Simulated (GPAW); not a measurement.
**Property calculation of C3H3O**

- system: C3H3O, multiplicity 2
- method: BEEF-vdW/plane waves, UKS, scalar-relativistic datasets (GPAW 26.7.0)

The geometry comes from this level: GFN2-xTB.

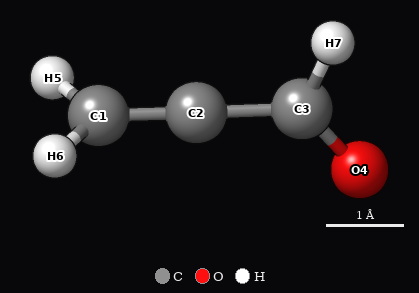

Figure 1. The structure as given in the input (ball-and-stick view, seen at a tilt; atoms are numbered from 1 in the order of the input). Bond lengths as drawn: C–C 1.28 to 1.38 Å, C–H 1.08 to 1.11 Å and C–O 1.23 Å.

## Input file (run.py)
```python
from ase import Atoms
from ase.dft.bee import BEEFEnsemble
from gpaw import GPAW, PW

# Structure
atoms = Atoms(["C", "C", "C", "O", "H", "H", "H"],
    positions=[[ -0.715690,   1.091920,  -0.207730],
               [ -0.030320,   0.028570,  -0.008150],
               [  0.718390,  -1.112100,   0.209440],
               [  0.303060,  -2.267730,   0.172220],
               [ -0.833700,   1.537480,  -1.188320],
               [ -1.225200,   1.620210,   0.589180],
               [  1.783450,  -0.898350,   0.433370]])
atoms.set_cell([12.0, 12.0, 12.0])
atoms.center()
atoms.set_initial_magnetic_moments([0.25, 0.25, 0.25, 0.25, 0.0, 0.0, 0.0])

# GPAW settings
dft = GPAW(mode=PW(400),
           symmetry="off",
           occupations={"name": "fermi-dirac", "width": 0.0, "fixmagmom": True},
           maxiter=100,
           xc="BEEF-vdW",
           txt="-")
atoms.calc = dft

energy = atoms.get_potential_energy()
print(f"Energy                  {energy:.5f} eV")
forces = atoms.get_forces()
print("Forces (eV/Ang)")
for symbol, f in zip(atoms.symbols, forces):
    print(f'{symbol:2} {f[0]:9.4f} {f[1]:9.4f} {f[2]:9.4f}')
print("Moments:", atoms.get_magnetic_moments().round(3))

ensemble = BEEFEnsemble(atoms).get_ensemble_energies(2000)
spread = ensemble.std()
print(f"Ensemble spread: {spread:.3f} eV")
```

Run as:
```bash
python3 run.py
```

## The program's output
```
__  _  _
 | _ |_)|_||  |
 |__||  | ||/\| - 26.7.0

units:  Angstrom and eV
cores:  1
OpenMP: False

Versions:
  Python: 3.12.14
  ASE:    3.29.0
  Numpy:  2.5.5
  Scipy:  1.18.1
  Libxc:  7.0.0

        _gpaw.cpython-312-x86_64-linux-gnu.so

Input parameters:
  mode=PW(ecut=400.0),
  maxiter=100,
  occupations=Occupations(name='fermi-dirac', width=0.0, fixmagmom=True),
  symmetry=Symmetry(point_group=False, time_reversal=False),
  xc=XC(name='BEEF-vdW')

Diagonalizing LCAO Hamiltonian
Converting LCAO to pw mode
        .----------------------------.
       /|                            |
      / |                            |
     /  |                            |
    /   |                            |
   /    |                            |
  /     |                            |
 *      |                            |
 |      |                            |
 |      |       H                    |
 |      |        CC   H              |
 |      |        H  C                |
 |      |         O                  |
 |      |                            |
 |      |                            |
 |      .----------------------------.
 |     /                            /
 |    /                            /
 |   /                            /
 |  /                            /
 | /                            /
 |/                            /
 *----------------------------*

Atoms  # Å, Bohr magnetons
|   | symbol |        x |        y |        z |    initial magnetic moments |
|---|--------|----------|----------|----------|-----------------------------|
| 0 |      C | 5.005185 | 7.415680 | 6.091840 | ( 0.0000,  0.0000,  0.2500) |
| 1 |      C | 5.690555 | 6.352330 | 6.291420 | ( 0.0000,  0.0000,  0.2500) |
| 2 |      C | 6.439265 | 5.211660 | 6.509010 | ( 0.0000,  0.0000,  0.2500) |
| 3 |      O | 6.023935 | 4.056030 | 6.471790 | ( 0.0000,  0.0000,  0.2500) |
| 4 |      H | 4.887175 | 7.861240 | 5.111250 | ( 0.0000,  0.0000,  0.0000) |
| 5 |      H | 4.495675 | 7.943970 | 6.888750 | ( 0.0000,  0.0000,  0.0000) |
| 6 |      H | 7.504325 | 5.425410 | 6.732940 | ( 0.0000,  0.0000,  0.0000) |

Unit cell  # Å
| periodic |         x |         y |         z |   lengths |    angles |
|----------|-----------|-----------|-----------|-----------|-----------|
|       no | 12.000000 |  0.000000 |  0.000000 | 12.000000 | 90.000000 |
|       no |  0.000000 | 12.000000 |  0.000000 | 12.000000 | 90.000000 |
|       no |  0.000000 |  0.000000 | 12.000000 | 12.000000 | 90.000000 |

Number of symmetries: 1
Symmetry operations  # r_c * U_cc + t_c -> r_c
|   | kind |            matrix            |
|---|------|------------------------------|
| 0 |  E   |  1, 0, 0,  0, 1, 0,  0, 0, 1 |

BZ-sampling:
  Number of BZ points: 1
  Number of IBZ points: 1

  Monkhorst-Pack size: [1, 1, 1]
  Monkhorst-Pack shift: [0, 0, 0]

K-points  # in reciprocal-cell coordinates
|   |                                coordinates |     weight |
|---|--------------------------------------------|------------|
| 0 | (  0.00000000,   0.00000000,   0.00000000) | 1.00000000 |

Plane wave coefficients: 15720
Cutoff: 400.0 eV

Spin-components: 2 (collinear spins)
Bands:           18
Projectors:      29
Spin-degeneracy: 1
Datatype:        float64

  Storage: CPU
  Wave functions: 9_054_720 bytes (9_054_720 per core)
  Projectors: 7_294_080 bytes (7_294_080 per core)

Parallelization:
  kpt:    1
  domain: 1
  band:   1

Density:
  Valence electrons: 21.0
  Components: 2
  Grid points: [56 56 56]
  Charge: 0.0  # |e|

Potential:
  Grid points: [56 56 56]

species:
  C:
    name:    Carbon
    Z:       6.0
    valence: 4
    core:    2
    charge:  0.0  # [|e|]
    file:    C.PBE.gz
    compensation charges:
      type: gauss
      rc: 0.20  # [Å]
      lmax: 2
    cutoffs:
      filter: 1.14  # [Å]
      core: 1.14  # [Å]
    projectors
    | kind |    occ | energy [eV] | rcut [Å] |
    |------|--------|-------------|----------|
    |   2s |  2.000 |     -13.751 |    0.635 |
    |   2p |  2.000 |      -5.284 |    0.635 |
    |    s |        |      13.461 |    0.635 |
    |    p |        |      21.927 |    0.635 |
    |    d |        |       0.000 |    0.635 |

    Using partial waves for C as LCAO basis

  O:
    name:    Oxygen
    Z:       8.0
    valence: 6
    core:    2
    charge:  0.0  # [|e|]
    file:    O.PBE.gz
    compensation charges:
      type: gauss
      rc: 0.21  # [Å]
      lmax: 2
    cutoffs:
      filter: 1.17  # [Å]
      core: 0.83  # [Å]
    projectors
    | kind |    occ | energy [eV] | rcut [Å] |
    |------|--------|-------------|----------|
    |   2s |  2.000 |     -23.961 |    0.688 |
    |   2p |  4.000 |      -9.029 |    0.598 |
    |    s |        |       3.251 |    0.688 |
    |    p |        |      18.182 |    0.598 |
    |    d |        |       0.000 |    0.619 |

    Using partial waves for O as LCAO basis

  H:
    name:    Hydrogen
    Z:       1.0
    valence: 1
    core:    0
    charge:  0.0  # [|e|]
    file:    H.PBE.gz
    compensation charges:
      type: gauss
      rc: 0.15  # [Å]
      lmax: 2
    cutoffs:
      filter: 0.85  # [Å]
      core: 0.53  # [Å]
    projectors
    | kind |    occ | energy [eV] | rcut [Å] |
    |------|--------|-------------|----------|
    |   1s |  1.000 |      -6.494 |    0.476 |
    |    s |        |      20.717 |    0.476 |
    |    p |        |       0.000 |    0.476 |

    Using partial waves for H as LCAO basis

Reference energy: -5161.207134  # eV

eigensolver:
  PPCG
  Converge bands: occupied
  niter=2

density mixing:
  MSR1-Mixer
  Pratt-step length: 0.05
  Maximum mixing coefficient: 0.75
  Old densities: 10
  SVD Regularization: 0.005
  Good broyden scale: 1.0
  Trust region scale: 1.0
  Backstep threshold: 4.0
  History deletion threshold: 6.0
  Fourier metric: weight=20.0, sigma=0.015

occupation numbers:
  Fixed magnetic moment: 1.000
  # Zero width

poisson solver:
  ecut: 3200.0  # eV

xc functional:
  name: BEEF-vdW with 2 nearest neighbor stencil

Initialization done in: 7.540 s

convergence criteria:
- Maximum [total energy] change in last 3 cyles: 0.0005 eV / valence electron
- Maximum integral of absolute [dens]ity change: 0.0001 electrons / valence electron
- Maximum integral of absolute [eigenst]ate change: 4e-08 eV^2 / valence electron
maximum number of iterations: 100

SCF iterations
|iter     |     time |      energy | eigst |  dens |  magmom |
|---------|----------|-------------|-------|-------|---------|
|iter:   1| 00:00:08 |  -79.815946 | +0.68 |       |  +0.9983|
|iter:   2| 00:00:14 |  -79.268583 | -1.13 | -0.59 |  +0.9984|
|iter:   3| 00:00:20 |  -76.729922 | -0.59 | -0.62 |  +0.9995|
|iter:   4| 00:00:25 |  -76.678297 | -0.89 | -1.11 |  +0.9998|
|iter:   5| 00:00:31 |  -76.421972 | -1.53 | -1.19 |  +0.9998|
|iter:   6| 00:00:37 |  -76.436013 | -2.71 | -1.58 |  +0.9999|
|iter:   7| 00:00:43 |  -76.439182 | -3.58 | -1.92 |  +1.0000|
|iter:   8| 00:00:49 |  -76.440868c| -4.00 | -2.24 |  +1.0000|
|iter:   9| 00:00:55 |  -76.441233c| -4.57 | -2.61 |  +1.0000|
|iter:  10| 00:01:01 |  -76.441385c| -4.82 | -2.89 |  +1.0000|
|iter:  11| 00:01:06 |  -76.441408c| -5.57 | -3.31 |  +1.0000|
|iter:  12| 00:01:12 |  -76.441412c| -6.41 | -3.80 |  +1.0000|
|iter:  13| 00:01:18 |  -76.441412c| -7.35 | -4.21c|  +1.0000|
|iter:  14| 00:01:24 |  -76.441412c| -7.44c| -4.58c|  +1.0000|

Converged in 14 steps
SCF loop duration: 75.826 s (5.416 s/step)
Energy contributions relative to reference atoms: (reference = -5161.207134)

Energy contributions:
  Kinetic:          42.748131
  Coulomb:         -42.873605
  Zero:             -0.105074
  External:          0.000000
  Xc:              -76.210864
  Entropy:           0.000000
  Spinorbit:         0.000000
  ----------------------------
  Free energy:     -76.441412
  Extrapolated:    -76.441412

dipole moment: (-0.008091, 0.728845, -0.035918)  # |e|*Ang

Total magnetic moment: (0.000000, 0.000000, 1.000000)

Local magnetic moments
|        x |        y |         z |
|----------|----------|-----------|
| 0.000000 | 0.000000 | -0.027442 |  # C    0
| 0.000000 | 0.000000 |  0.225070 |  # C    1
| 0.000000 | 0.000000 | -0.013390 |  # C    2
| 0.000000 | 0.000000 |  0.201197 |  # O    3
| 0.000000 | 0.000000 |  0.024286 |  # H    4
| 0.000000 | 0.000000 |  0.024266 |  # H    5
| 0.000000 | 0.000000 | -0.000584 |  # H    6

Fermi levels: -3.171, -5.408
Eigenvalues  # (at kpt = [0.000, 0.000, 0.000])
| band index |      eig [eV] | occ [0-1] |      eig [eV] | occ [0-1] |
|------------|---------------|-----------|---------------|-----------|
|          0 |       -26.753 |     1.000 |       -26.372 |     1.000 |
|        ... |               |           |               |           |
|          3 |       -13.660 |     1.000 |       -13.453 |     1.000 |
|          4 |       -12.436 |     1.000 |       -12.330 |     1.000 |
|          5 |       -11.984 |     1.000 |       -11.621 |     1.000 |
|          6 |       -11.183 |     1.000 |       -10.934 |     1.000 |
|          7 |       -10.187 |     1.000 |        -9.541 |     1.000 |
|          8 |        -7.759 |     1.000 |        -7.637 |     1.000 |
|          9 |        -6.450 |     1.000 |        -6.205 |     1.000 |
|         10 |        -6.131 |     1.000 |        -4.685 |     0.000 |
|         11 |        -1.658 |     0.000 |        -1.477 |     0.000 |
|         12 |        -1.065 |     0.000 |        -0.829 |     0.000 |
|         13 |        -0.888 |     0.000 |        -0.429 |     0.000 |
|         14 |         0.026 |     0.000 |         0.053 |     0.000 |
|         15 |         0.302 |     0.000 |         0.321 |     0.000 |
|         16 |         0.310 |     0.000 |         0.395 |     0.000 |
|         17 |         0.447 |     0.000 |         0.485 |     0.000 |

Gap: 3.027 eV
Transition (v -> c):
  (s=1, k=0, n=10, [0.00, 0.00, 0.00]) -> (s=0, k=0, n=11, [0.00, 0.00, 0.00])
No difference between direct/indirect transitions
vacuum-level: 0.238  # V
Energy                  -76.44141 eV

Forces  # eV/Ang
|        x |        y |        z |
|----------|----------|----------|
| -0.47315 |  0.77722 | -0.14985 |  # C    0
| -0.04873 | -0.41648 |  0.01024 |  # C    1
|  1.23340 |  1.09863 |  0.21875 |  # C    2
| -0.80348 | -1.46414 | -0.10162 |  # O    3
|  0.02021 |  0.05070 | -0.30884 |  # H    4
| -0.11013 |  0.07822 |  0.28718 |  # H    5
|  0.11830 | -0.06334 |  0.02845 |  # H    6

Force computation time: 0.531  # s
Forces (eV/Ang)
C    -0.4731    0.7772   -0.1499
C    -0.0487   -0.4165    0.0102
C     1.2334    1.0986    0.2188
O    -0.8035   -1.4641   -0.1016
H     0.0202    0.0507   -0.3088
H    -0.1101    0.0782    0.2872
H     0.1183   -0.0633    0.0284
Moments: [-0.027  0.225 -0.013  0.201  0.024  0.024 -0.001]
beefvdw ensemble started
beefvdw ensemble finished
Ensemble spread: 45.973 eV
```

## Results in brief

| quantity | value |
| --- | --- |
| outcome | converged |
| energy relative to the program's reference atoms | −76.4414 eV |
| largest force | 1.673 eV/Å |
| dipole moment | 3.51 D |
| hardware | 1 thread of Intel Xeon (Granite Rapids), 12 GiB of memory available, shared host |
| wall time | 1.8 min |
| peak memory | 1.4 GiB |
